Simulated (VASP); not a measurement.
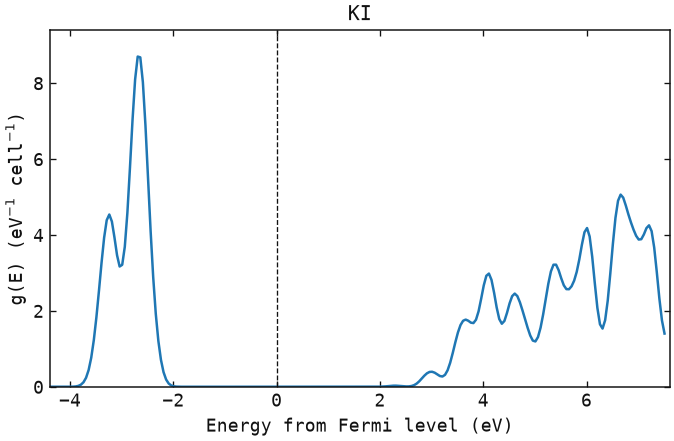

Write a caption that states what the plot shows.

Density of states of KI, space group Fm-3m, 2 atoms in the cell, rocksalt type. Level of theory: DFT, r2SCAN, plane waves, PAW, 6×6×6 k mesh, 520 eV cutoff, Gaussian smearing of 0.01 eV; code VASP 6.6.1. Energies are counted from the Fermi level, put mid-gap where there is a gap. The curve is built from the levels of the k mesh with Gaussians 0.3 eV wide, which also blur the band edges.

There is a gap; over the k points computed it is 4.58 eV (direct among those points). The upper group of valence states starts about 1.3 eV under the valence-band top (which lies at −2.3 eV on this axis), with a gap beneath it; it holds about 6 electrons a cell. Within the window shown, the tallest peak of the filled states lies 0.4 eV under the valence-band top, at about 8.7 states per eV and cell.

Spin-orbit coupling is left out, which matters for I.

The r2SCAN single point behind this (2 atoms in its input) took 2 min of wall time on one MPI rank of Intel Xeon Platinum 8488C. Command: `mpirun -np 1 vasp_std`. The host was shared with other jobs.
